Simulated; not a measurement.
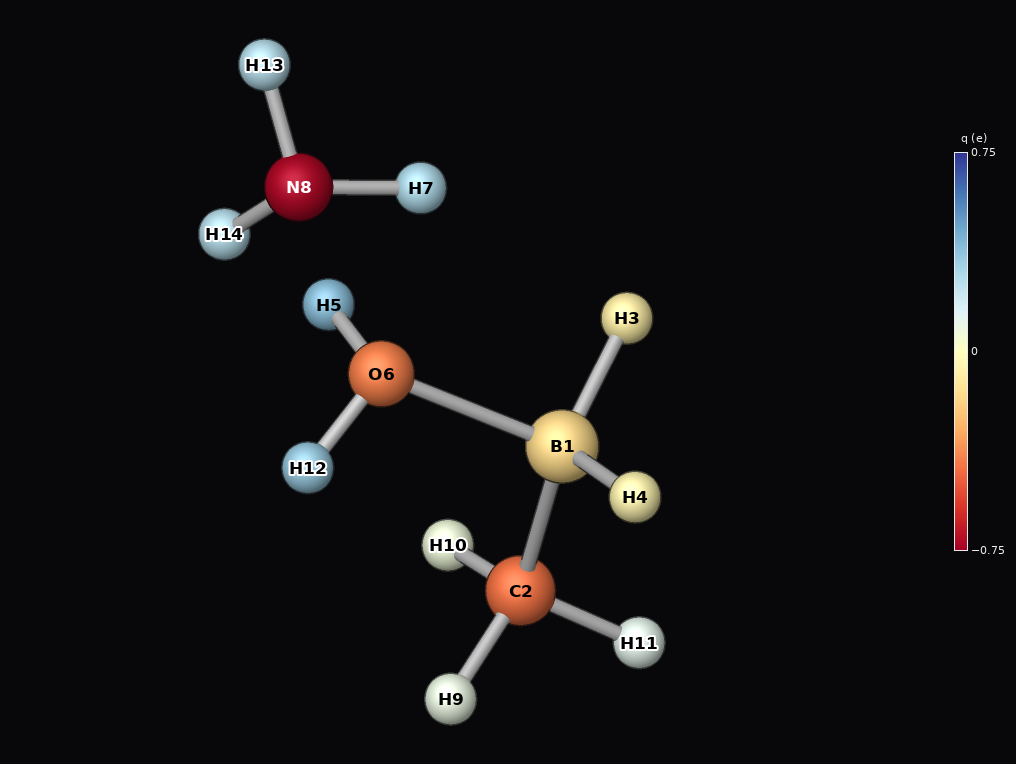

Atoms are coloured by their Mulliken charges. The computed structure is the end point of a PBE0-D4/def2-TZVP optimisation. Properties computed with RKS PBE0-D4/def2-TZVP.

Which atom carries the highest charge (most positive or least negative)?

H5 (0.38 e).

And the lowest?

N8 (−0.72 e).

Give the Mulliken charges atom by atom.

| atom | value (e) |
| --- | --- |
| B1 | −0.16 |
| C2 | −0.43 |
| H3 | −0.08 |
| H4 | −0.04 |
| H5 | 0.38 |
| O6 | −0.40 |
| H7 | 0.29 |
| N8 | −0.72 |
| H9 | 0.10 |
| H10 | 0.08 |
| H11 | 0.12 |
| H12 | 0.34 |
| H13 | 0.26 |
| H14 | 0.26 |

Mulliken values depend strongly on the basis set and can even reverse the polarity of a bond.

Time and hardware: the PBE0-D4/def2-TZVP run behind this (14 atoms in its input) took 2 min of wall time on 3 threads of Intel Xeon at 2.3 GHz. The host was shared with other jobs. The program was a development build.
